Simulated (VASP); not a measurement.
# Pd: a series in uniaxial stress along [001]

Wanted: the elastic response of Pd to uniaxial stress along [001], with a fit that predicts a row left out.

Main program and level: VASP 6.6.1; PBEsol; plane waves and PAW (Pd), in the first sound run; inputs show where later runs differ.

## 1. Starting point

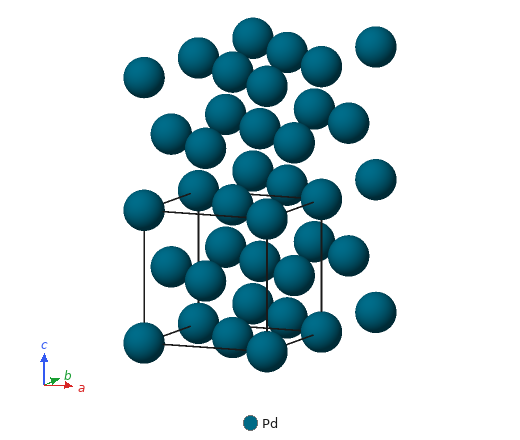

The starting structure, seen slightly off an axis (palladium blue). 1×2×2 cells are drawn. This picture shows the conventional cell, with its axes. Some periodic images of atoms are drawn too.

Structure file:

```cif
data_structure
_symmetry_space_group_name_H-M 'P 1'
_symmetry_Int_Tables_number 1
_cell_length_a 2.7506
_cell_length_b 2.7506
_cell_length_c 2.7506
_cell_angle_alpha 60.000
_cell_angle_beta 60.000
_cell_angle_gamma 60.000
_cell_volume 14.72
loop_
_atom_site_label
_atom_site_type_symbol
_atom_site_fract_x
_atom_site_fract_y
_atom_site_fract_z
_atom_site_occupancy
Pd1 Pd 0.00000 0.00000 0.00000 1
```

## 2. Relax the crystal, PBEsol

The series starts from the cell that this level prefers, so that zero strain is near zero stress.

This step took 2 runs in a row; the last is shown.

Level: PBEsol; plane waves and PAW (Pd).

The input, INCAR:

```
SYSTEM = Pd
PREC = Accurate
ENCUT = 450
EDIFF = 1E-07
NELM = 120
ISMEAR = 1
SIGMA = 0.15
LREAL = .FALSE.
ALGO = Normal
GGA = PS
NBANDS = 11
LASPH = .TRUE.
LORBIT = 11
LWAVE = .FALSE.
LCHARG = .FALSE.
KPAR = 8
IBRION = 2
NSW = 40
ISIF = 3
EDIFFG = -0.005
POTIM = 0.4
```

The input, POSCAR:

```
Pd
1.0
    0.0000000000      1.9363964719      1.9363964719
    1.9363964719      0.0000000000      1.9363964719
    1.9363964719      1.9363964719      0.0000000000
Pd
1
Direct
    0.0000000000      0.0000000000      0.0000000000
```

The input, KPOINTS:

```
Automatic mesh
0
Gamma
26 26 26
0 0 0
```

The projector-augmented-wave data sets are Pd (PBE family, release 64).

Command:

```sh
mpirun -np 8 vasp_std
```

The program printed:

```text
[banner, memory and clock lines left out]
running    8 mpi-ranks, on    1 nodes
[...]
|                                                                             |
|           W    W    AA    RRRRR   N    N  II  N    N   GGGG   !!!           |
|           W    W   A  A   R    R  NN   N  II  NN   N  G    G  !!!           |
|           W    W  A    A  R    R  N N  N  II  N N  N  G       !!!           |
|           W WW W  AAAAAA  RRRRR   N  N N  II  N  N N  G  GGG   !            |
|           WW  WW  A    A  R   R   N   NN  II  N   NN  G    G                |
|           W    W  A    A  R    R  N    N  II  N    N   GGGG   !!!           |
|                                                                             |
|     For optimal performance we recommend to set                             |
|       NCORE = 2 up to number-of-cores-per-socket                            |
|     NCORE specifies how many cores store one orbital (NPAR=cpu/NCORE).      |
|     This setting can greatly improve the performance of VASP for DFT.       |
[...]
|     You enforced a specific xc type in the INCAR file but a different       |
|     [... a line on the potential file left out ...]
|     I HOPE YOU KNOW WHAT YOU ARE DOING!                                     |
|                                                                             |

 LDA part: xc-table for (Slater+PW92), standard interpolation
 POSCAR, INCAR and KPOINTS ok, starting setup
[...]
entering main loop
       N       E                     dE             d eps       ncg     rms          rms(c)
DAV:   1     0.375215041264E+02    0.37522E+02   -0.47082E+03 11346   0.755E+02
DAV:   2    -0.583678753491E+01   -0.43358E+02   -0.41861E+02 12746   0.171E+02
DAV:   3    -0.634908016840E+01   -0.51229E+00   -0.51019E+00 13494   0.198E+01
DAV:   4    -0.635134682423E+01   -0.22667E-02   -0.22664E-02 13554   0.140E+00
[...]
DAV:  10    -0.596112922548E+01   -0.53820E-05   -0.41049E-06 14004   0.182E-02    0.118E-02
DAV:  11    -0.596112857189E+01    0.65359E-06   -0.92352E-08 14036   0.303E-03    0.923E-04
DAV:  12    -0.596112860929E+01   -0.37394E-07   -0.25895E-09  9392   0.317E-04
   1 F= -.59611286E+01 E0= -.59604864E+01  d E =-.596113E+01
[...]
reached required accuracy - stopping structural energy minimisation
```

Elapsed: 29 s, on 8 MPI ranks of AMD EPYC 7R43, shared host; peak memory 1.1 GiB; 3.5 min of CPU time.

Lines that name or quote the potential files are left out of all logs, and their timing lines are given in words.

OUTCAR, selected parts (step 2):

```text
  Total       -0.0004989     -0.0004989     -0.0004989      0.0000000      0.0000000     -0.0000000
  in kB       -0.0550392     -0.0550392     -0.0550392      0.0000000      0.0000000     -0.0000000
  external PRESSURE =      -0.0550392 kB  Pullay stress =       0.0000000 kB

 POSITION                                       TOTAL-FORCE (eV/Angst)
 -----------------------------------------------------------------------------------
      0.00000      0.00000      0.00000        -0.000000      0.000000     -0.000000
 -----------------------------------------------------------------------------------
    total drift:                               -0.000000     -0.000000     -0.000000

  FREE ENERGIE OF THE ION-ELECTRON SYSTEM (eV)
  ---------------------------------------------------
  free  energy   TOTEN  =        -5.9611286093 eV

  energy  without entropy=       -5.9592018478  energy(sigma->0) =       -5.96048636

 reached required accuracy - stopping structural energy minimisation

[... 3 further parts left out ...]
[key lines of the parts left out:]
E-fermi :   9.8766
```

This run gave:

| Item | Value |
| --- | --- |
| energy(sigma→0) of the program | -5.9605 eV |
| stress, compression positive | xx, yy, zz -0.01, -0.01, -0.01 GPa |
| volume | 14.522 Å³ |
| ionic steps | 1 |

## 3. Strain across the axis, PBEsol

One member in full: the axis is strained by 1.5 %, and the two directions across it are strained alike until their mean stress is under 0.012 GPa or five steps are spent.

This step took 3 runs, each at a new trial strain with the atoms of the one before; the last is shown.

Level: PBEsol; plane waves and PAW (Pd).

Changes to INCAR since step 2:

```diff
@@ -15,7 +15,7 @@
 LCHARG = .FALSE.
-KPAR = 8
-IBRION = 2
-NSW = 40
-ISIF = 3
-EDIFFG = -0.005
-POTIM = 0.4
+KPAR = 2
+IBRION = 1
+NSW = 25
+ISIF = 2
+EDIFFG = -0.004
+POTIM = 0.3
```

The input, POSCAR:

```
Pd
1.0
    0.0000000000      1.9244208510      1.9654424190
    1.9244208510      0.0000000000      1.9654424190
    1.9244208510      1.9244208510      0.0000000000
Pd
1
Direct
    0.0000000000      0.0000000000      0.0000000000
```

KPOINTS is that of step 2.

Command:

```sh
mpirun -np 2 vasp_std
```

The program printed:

```text
[banner, memory and clock lines left out]
running    2 mpi-ranks, on    1 nodes
[...]
[... a notice as in an earlier step ...]

 LDA part: xc-table for (Slater+PW92), standard interpolation
 POSCAR, INCAR and KPOINTS ok, starting setup
[...]
entering main loop
       N       E                     dE             d eps       ncg     rms          rms(c)
DAV:   1     0.375867919954E+02    0.37587E+02   -0.47116E+03 29538   0.755E+02
DAV:   2    -0.584300498204E+01   -0.43430E+02   -0.41939E+02 33110   0.171E+02
DAV:   3    -0.634758830256E+01   -0.50458E+00   -0.50234E+00 35200   0.196E+01
DAV:   4    -0.634980012577E+01   -0.22118E-02   -0.22116E-02 35433   0.137E+00
[...]
DAV:  10    -0.596018839119E+01   -0.50564E-05   -0.55593E-06 36547   0.219E-02    0.118E-02
DAV:  11    -0.596018770979E+01    0.68140E-06   -0.10387E-07 36731   0.323E-03    0.111E-03
DAV:  12    -0.596018775285E+01   -0.43063E-07   -0.43217E-09 24737   0.591E-04
   1 F= -.59601878E+01 E0= -.59595482E+01  d E =-.596019E+01
 BRION: g(F)=  0.563E-63 g(S)=  0.000E+00
 reached required accuracy - stopping structural energy minimisation
```

The job ended after 2.3 min (2 MPI ranks; peak memory 0.46 GiB; 4.5 min of CPU time).

Parts of OUTCAR (step 3):

```text
  Total       -0.0001450     -0.0001450     -0.1298157      0.0000000      0.0000000     -0.0000000
  in kB       -0.0159593     -0.0159593    -14.2872083      0.0000000      0.0000000     -0.0000000
  external PRESSURE =      -4.7730423 kB  Pullay stress =       0.0000000 kB

 POSITION                                       TOTAL-FORCE (eV/Angst)
 -----------------------------------------------------------------------------------
      0.00000      0.00000      0.00000        -0.000000     -0.000000      0.000000
 -----------------------------------------------------------------------------------
    total drift:                               -0.000000     -0.000000     -0.000000

  FREE ENERGIE OF THE ION-ELECTRON SYSTEM (eV)
  ---------------------------------------------------
  free  energy   TOTEN  =        -5.9601877529 eV

  energy  without entropy=       -5.9582690805  energy(sigma->0) =       -5.95954820

[... 1 part as in an earlier step ...]

[... 3 further parts left out ...]
[key lines of the parts left out:]
E-fermi :   9.8333
```

Read from the output:

```
energy(sigma→0) of the program : -5.9595 eV
stress, compression positive   : xx, yy, zz 0.00, 0.00, -1.43 GPa
ionic steps                    : 1
```

## 4. The table

The other members went through these steps as far as the tables show, with the same cutoff and, step by step, the same mesh; 25 runs are not shown. The session took 2.5 core hours (wall time by ranks) on a shared machine.

```
strain along the axis (%)  strain across the axis (%)  stress along the axis, tension positive (GPa)  energy above the unstrained row (meV/atom)
                   -2.000                       0.898                                         -1.586                                       1.505
                   -1.500                       0.664                                              ?                                           ?
                   -1.000                       0.437                                         -0.848                                       0.389
                   -0.500                       0.215                                         -0.437                                       0.099
                        0                       0.000                                          0.006                                       0.000
                    0.500                      -0.212                                          0.461                                       0.102
                    1.000                      -0.417                                          0.938                                       0.413
                    1.500                      -0.618                                          1.429                                       0.938
                    2.000                      -0.815                                          1.928                                       1.683
```

## 5. Stress from the known rows

A least-squares parabola through the 8 rows shown, with e the strain in %: stress = 0.04223 e² + 0.8830 e + 0.003374 (GPa), r.m.s. residual 0.0081 GPa.

For the withheld row, e = -1.5, the fit gives -1.226 GPa.

## 6. The withheld row

The calculation gives -1.234 GPa, so the prediction is 0.008 GPa too high, within twice the residual of the fit.

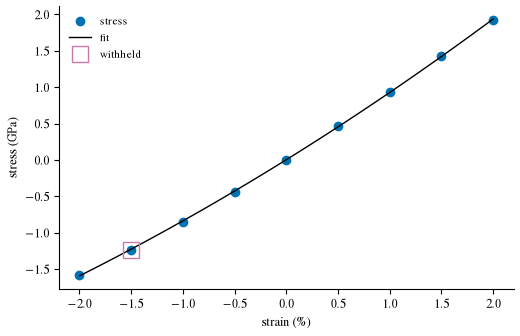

The rows, the fit and the withheld row.

Slopes at zero strain, from cubics through all rows: strain ratio -0.427, stress over strain 90 GPa.

## 7. Outcome

| Item | Value |
| --- | --- |
| error of the predicted stress | 0.008 GPa |
| Poisson ratio | 0.427 |
| Young's modulus along the axis | 90 GPa |

In words: As a check, the curvature of the energy gives 88 GPa for the same modulus (energy per volume = E/2 × strain²), 2 % from the slope of the stress. These are static values: temperature and zero-point motion are left out. In a metal the slopes also depend on mesh and smearing, which were held through the series.

[Lines on the potential files, build, host, timing and source positions are cut from VASP's logs without a mark.]

[Logs are printed without paths, hosts, clocks, repeated set-up lines and the standing remarks that a program may print on its own settings, such as how far it seeks lower states.]

[Hosts, paths, dates, database ids (printed as entryN), source tags and the programs' standing remarks are cut or masked in the printed files.]

[In band tables of VASP the shares of atoms and orbitals are scaled to a sum of 1 inside the atoms' spheres.]
